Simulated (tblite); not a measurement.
## Geometry relaxation of C$_{6}$H$_{10}$Si (charge +1) (part 1 of 2)

System: C$_{6}$H$_{10}$Si, charge +1, multiplicity 2.
Method: GFN2-xTB geometry optimisation, gas phase (tblite 0.8.0).

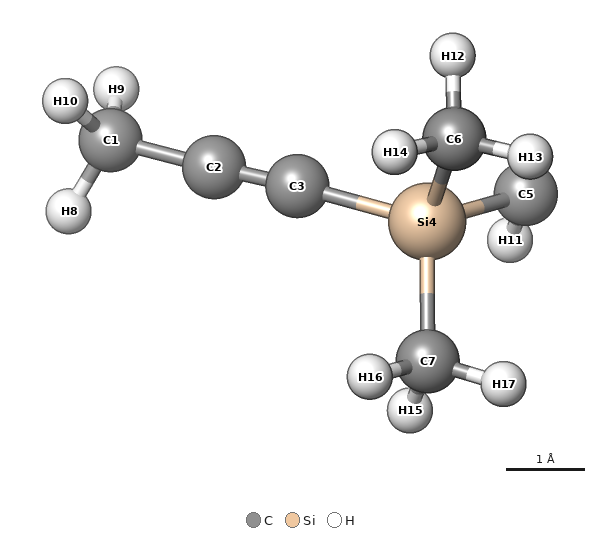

Figure 1. The structure as given in the input (ball-and-stick view, seen at an oblique angle; atoms are numbered from 1 in the order of the input). Bond lengths as drawn: C–C 1.19 to 1.48 Å, C–H 1.09 to 1.12 Å and C–Si 1.86 to 1.90 Å.

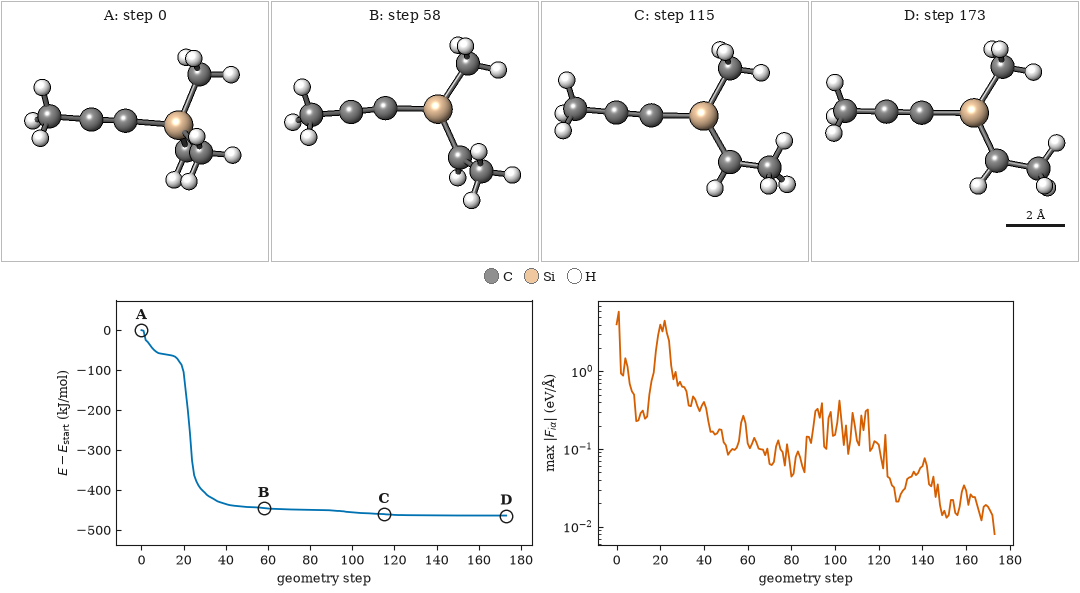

Figure 2. Frames of the relaxation (ball-and-stick view, seen at a tilt) above the curves, on which the letters mark them (steps are counted from 0).

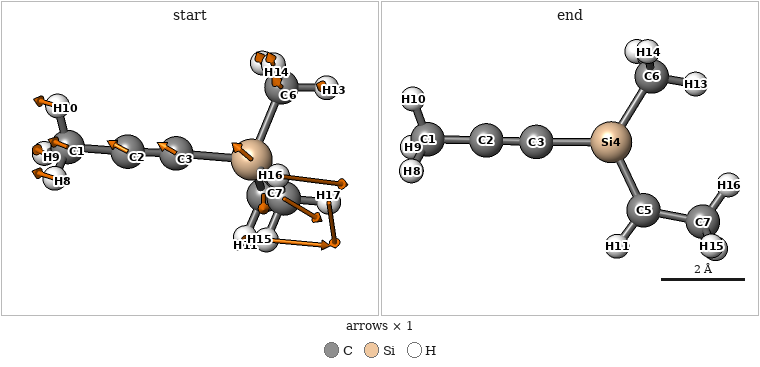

Figure 3. Before (left) and after (right) the relaxation, at one scale (ball-and-stick view, seen at a tilt). The orange arrows give the displacements, at true length. The energy falls by 463.8 kJ/mol in 173 geometry steps. Largest force component: 4 eV/Å at the start, 0.008 eV/Å at the end. H16 moves most after the best rigid fit: 2.46 Å. Largest moves by element: H 2.46 Å, C 2.19 Å, Si 0.75 Å. Distances before and after: C5–C7 3.081 → 1.465 Å, Si4–C7 1.870 → 2.948 Å, C1–C2 1.478 → 1.426 Å, C3–Si4 1.861 → 1.812 Å. New bonds form: C5–C7 (3.08 → 1.47 Å). Bonds break: Si4–C7 (1.87 → 2.95 Å). Among the angles that change: C5–Si4–C6 109.1° → 123.2°, C3–Si4–C6 107.8° → 121.3°, Si4–C5–H11 110.4° → 118.2°. (Atoms are counted from 1 in the order of the input.)

These pictures come from the run below.

## Input
```
{"job": {"kind": "relax", "xc": "GFN2-xTB", "basis": "xTB"}, "charge": 1, "multiplicity": 2}
C      3.694400    -0.022400    -0.159700
C      2.216700    -0.008500    -0.116600
C      1.026000    -0.024700    -0.039700
Si    -0.833900     0.015700     0.014100
C     -1.510300    -0.947900    -1.431600
C     -1.386600    -0.817600     1.629000
C     -1.415300     1.792500    -0.025800
H      4.069300     0.951900    -0.535200
H      4.057600    -0.822000    -0.817100
H      4.107900    -0.177500     0.848500
H     -1.172800    -0.495300    -2.393400
H     -1.033100    -1.864900     1.686200
H     -2.485500    -0.817000     1.735800
H     -0.961300    -0.281700     2.500000
H     -1.082500     2.301700    -0.935000
H     -1.028400     2.355300     0.864000
H     -2.514700     1.843400     0.019000
```

The first line tells a small driver script what to run in tblite; the rest is the geometry in Å.

Command:
```bash
OMP_NUM_THREADS=1 python <driver script> task.json out
```

## Output
```
step      E/eV     max force
  0    -515.61417    4.051
  1    -515.62937    5.898
  2    -515.87014    1.002
  3    -515.92121    0.939
  4    -515.99589    1.475
  5    -516.06973    1.152
  6    -516.12877    0.807
  7    -516.17363    0.745
  8    -516.20765    0.512
  9    -516.21985    0.250
 10    -516.22891    0.274
 11    -516.23807    0.366
 12    -516.24732    0.372
 13    -516.25615    0.332
 14    -516.26586    0.327
 15    -516.27935    0.507
 16    -516.30319    0.774
 17    -516.35273    1.056
 18    -516.43411    2.404
 19    -516.50903    4.075
 20    -516.69867    5.017
 21    -517.18947    3.347
 22    -517.68838    4.574
 23    -518.27790    3.198
 24    -518.99593    2.649
 25    -519.37548    1.288
 26    -519.52654    0.821
 27    -519.63610    1.041
 28    -519.71517    0.672
 29    -519.77283    0.736
 30    -519.82314    0.729
 31    -519.88302    0.741
 32    -519.92260    0.714
 33    -519.95237    0.492
 34    -519.98282    0.403
 35    -520.01735    0.492
 36    -520.04961    0.441
 37    -520.06978    0.445
 38    -520.08576    0.399
 39    -520.10442    0.368
 40    -520.12291    0.408
 41    -520.13879    0.408
 42    -520.15110    0.271
 43    -520.15993    0.169
 44    -520.16659    0.179
 45    -520.17230    0.179
 46    -520.17780    0.175
 47    -520.18431    0.197
 48    -520.19110    0.198
 49    -520.19590    0.139
 50    -520.19841    0.122
 51    -520.20002    0.098
 52    -520.20187    0.116
 53    -520.20427    0.131
 54    -520.20698    0.114
 55    -520.21006    0.139
 56    -520.21422    0.180
 57    -520.22050    0.218
 58    -520.22849    0.274
 59    -520.23539    0.234
 60    -520.24018    0.156
 61    -520.24309    0.140
 62    -520.24535    0.132
 63    -520.24840    0.141
 64    -520.25125    0.125
 65    -520.25352    0.119
 66    -520.25528    0.108
 67    -520.25729    0.122
 68    -520.25960    0.102
 69    -520.26131    0.103
 70    -520.26230    0.077
 71    -520.26312    0.067
 72    -520.26408    0.087
 73    -520.26566    0.111
 74    -520.26760    0.134
 75    -520.26942    0.108
 76    -520.27075    0.100
 77    -520.27168    0.073
 78    -520.27248    0.121
 79    -520.27327    0.080
 80    -520.27389    0.050
 81    -520.27433    0.060
 82    -520.27478    0.080
 83    -520.27538    0.093
 84    -520.27620    0.079
 85    -520.27724    0.071
 86    -520.27828    0.063
 87    -520.27941    0.154
 88    -520.28066    0.152
 89    -520.28298    0.123
 90    -520.28648    0.210
 91    -520.29151    0.331
 92    -520.29693    0.355
 93    -520.30110    0.280
 94    -520.30102    0.458
 95    -520.30821    0.122
 96    -520.31119    0.103
 97    -520.32269    0.257
 98    -520.32760    0.312
 99    -520.33357    0.211
100    -520.33760    0.154
101    -520.34198    0.219
102    -520.34811    0.421
103    -520.35238    0.231
104    -520.35489    0.127
105    -520.35669    0.209
106    -520.35824    0.087
107    -520.36040    0.134
108    -520.36305    0.296
109    -520.36716    0.217
110    -520.37099    0.146
111    -520.37447    0.142
112    -520.37638    0.288
113    -520.37996    0.191
114    -520.38247    0.359
115    -520.38268    0.348
116    -520.38992    0.126
117    -520.39184    0.126
118    -520.39455    0.155
119    -520.40005    0.164
120    -520.40352    0.131
121    -520.40693    0.097
122    -520.40819    0.063
123    -520.40729    0.174
124    -520.40928    0.054
125    -520.40966    0.044
126    -520.41057    0.039
127    -520.41076    0.037
128    -520.41094    0.023
129    -520.41105    0.026
130    -520.41118    0.031
131    -520.41141    0.031
132    -520.41169    0.033
133    -520.41202    0.045
134    -520.41241    0.049
135    -520.41292    0.061
136    -520.41356    0.061
137    -520.41432    0.054
138    -520.41503    0.059
139    -520.41565    0.075
140    -520.41625    0.083
141    -520.41690    0.096
142    -520.41754    0.073
143    -520.41816    0.050
144    -520.41865    0.050
145    -520.41892    0.045
146    -520.41912    0.028
147    -520.41927    0.035
148    -520.41935    0.019
149    -520.41940    0.017
150    -520.41942    0.018
151    -520.41945    0.015
152    -520.41949    0.018
153    -520.41955    0.026
154    -520.41962    0.025
155    -520.41968    0.017
156    -520.41973    0.019
157    -520.41979    0.022
158    -520.41987    0.031
159    -520.41998    0.037
160    -520.42008    0.032
161    -520.42017    0.020
162    -520.42024    0.029
163    -520.42031    0.026
164    -520.42041    0.026
165    -520.42049    0.022
166    -520.42054    0.019
167    -520.42058    0.017
168    -520.42063    0.022
169    -520.42068    0.021
170    -520.42073    0.019
171    -520.42077    0.017
172    -520.42079    0.015
173    -520.42080    0.010
```

## Trajectory as extended XYZ (Å, eV, eV/Å), 13 of the 174 frames kept, from step=0 to step=173
```
17
Properties=species:S:1:pos:R:3:forces:R:3 step=0 energy=-515.61417
C     3.6944   -0.0224   -0.1597   -1.0770   0.5560   0.1860
C     2.2167   -0.0085   -0.1166    4.0280  -0.2690  -0.3320
C     1.0260   -0.0247   -0.0397   -2.4500   0.0300  -0.1360
Si   -0.8339    0.0157    0.0141    0.6170  -1.3750   0.9160
C    -1.5103   -0.9479   -1.4316    0.6170   1.1720  -0.6960
C    -1.3866   -0.8176    1.6290   -0.0690  -0.2250   0.7980
C    -1.4153    1.7925   -0.0258   -0.7640   1.8150   0.3060
H     4.0693    0.9519   -0.5352   -0.2790  -0.5150   0.1450
H     4.0576   -0.8220   -0.8171   -0.2690   0.1490   0.1320
H     4.1079   -0.1775    0.8485   -0.2340  -0.0090  -0.2970
H    -1.1728   -0.4953   -2.3934   -0.3700  -0.7620   0.2110
H    -1.0331   -1.8649    1.6862   -0.2110   0.6050  -0.0890
H    -2.4855   -0.8170    1.7358    0.5460   0.0000  -0.1010
H    -0.9613   -0.2817    2.5000   -0.2750  -0.3280  -0.4400
H    -1.0825    2.3017   -0.9350   -0.0630  -0.1250   0.2290
H    -1.0284    2.3553    0.8640   -0.1940  -0.6870  -0.7660
H    -2.5147    1.8434    0.0190    0.4460  -0.0330  -0.0670
17
Properties=species:S:1:pos:R:3:forces:R:3 step=14 energy=-516.26586
C     3.7019   -0.0208   -0.1722    0.1450   0.0880   0.0440
C     2.2798   -0.0229   -0.1471    0.0100  -0.1540  -0.0450
C     1.0694   -0.0091   -0.0462    0.2220  -0.0210   0.0180
Si   -0.7522   -0.0573    0.1263   -0.0120  -0.0330  -0.0520
C    -1.5016   -0.5143   -1.4692    0.0320   0.0520   0.0830
C    -1.3937   -0.8358    1.7172   -0.0650  -0.0630   0.1250
C    -1.4587    1.7835   -0.0788   -0.0510  -0.1050  -0.0920
H     4.0699    0.9370   -0.5296    0.0300   0.1170  -0.1140
H     4.0923   -0.8161   -0.8103   -0.1430  -0.0070  -0.0200
H     4.0973   -0.1767    0.8301   -0.0070  -0.0680   0.1170
H    -1.2167   -0.5912   -2.5155   -0.0730   0.2620   0.1810
H    -1.0700   -1.8689    1.7729    0.0050  -0.1080  -0.0400
H    -2.4760   -0.8181    1.7673   -0.1310  -0.0010  -0.0470
H    -1.0135   -0.3346    2.6012    0.0770   0.1390   0.0250
H    -1.1082    2.2734   -0.9774   -0.0160  -0.0100   0.0560
H    -1.0333    2.2587    0.8054   -0.0500  -0.0660  -0.2050
H    -2.5396    1.7941   -0.0314    0.0260  -0.0230  -0.0340
17
Properties=species:S:1:pos:R:3:forces:R:3 step=29 energy=-519.77283
C     3.8682   -0.0205   -0.2016    0.2150   0.1760   0.0860
C     2.4576   -0.0684   -0.0883    0.0050  -0.3210   0.0120
C     1.2750   -0.2195    0.1266   -0.0970  -0.3510   0.1020
Si   -0.4994   -0.5563    0.2523   -0.2010  -0.0180   0.3610
C    -1.3253    0.3230   -1.1115   -0.0530  -0.0190   0.7340
C    -1.4249   -0.9569    1.8699    0.0570  -0.1020  -0.1880
C    -1.6679    1.6534   -0.5574   -0.1310  -0.1650  -0.3130
H     4.1909    0.9504   -0.5725    0.0720  -0.0040  -0.1020
H     4.2243   -0.8140   -0.8660   -0.0420   0.1630   0.1170
H     4.2644   -0.1584    0.8051    0.2480  -0.0670  -0.0560
H    -1.5099    0.0964   -2.1311   -0.1490  -0.1530  -0.4470
H    -1.2433   -2.0101    2.1145   -0.1630   0.2040   0.1630
H    -2.5148   -0.8029    1.7602    0.4840  -0.1260   0.0040
H    -1.0869   -0.3425    2.7206   -0.0290  -0.2650  -0.3910
H    -1.3859    2.3920   -1.3046   -0.1550   0.3180   0.2050
H    -1.1303    1.7800    0.3819   -0.2170   0.5760  -0.1270
H    -2.7442    1.7352   -0.3555    0.1570   0.1520  -0.1590
17
Properties=species:S:1:pos:R:3:forces:R:3 step=43 energy=-520.15993
C     3.9324   -0.0475   -0.1619    0.0890  -0.0140  -0.0200
C     2.5418   -0.2999    0.0304    0.0600  -0.0850  -0.0170
C     1.3676   -0.5801    0.1773    0.1060   0.0540  -0.0200
Si   -0.4422   -0.5667    0.2903   -0.0500   0.1550   0.0230
C    -1.3441    0.4357   -0.9427   -0.0300  -0.0160  -0.1660
C    -1.3807   -1.0477    1.8445    0.0200  -0.0200   0.0550
C    -1.7753    1.8078   -0.6205   -0.0990   0.0080  -0.0720
H     4.0753    0.9590   -0.5671   -0.0400  -0.1290   0.0340
H     4.3296   -0.7767   -0.8748    0.0030   0.0940   0.0810
H     4.4890   -0.1285    0.7761   -0.1280  -0.0270  -0.0890
H    -1.5758    0.0918   -1.9458    0.0720   0.0310   0.1350
H    -1.2347   -2.0806    2.1505    0.0570  -0.0400   0.0030
H    -2.4550   -0.8857    1.7229    0.0910  -0.0030   0.0370
H    -1.0242   -0.4117    2.6547   -0.0980  -0.0730   0.1050
H    -1.5217    2.4680   -1.4517    0.0170   0.0920   0.0460
H    -1.3688    2.1947    0.3120    0.0250  -0.0540  -0.1020
H    -2.8659    1.8491   -0.5519   -0.0970   0.0270  -0.0340
```

Cost: the GFN2-xTB geometry optimisation behind this (17 atoms in its input) needed 2.3 s (wall time) on one thread of Intel Xeon Platinum 8259CL. The host was shared with other jobs, which can slow a run.
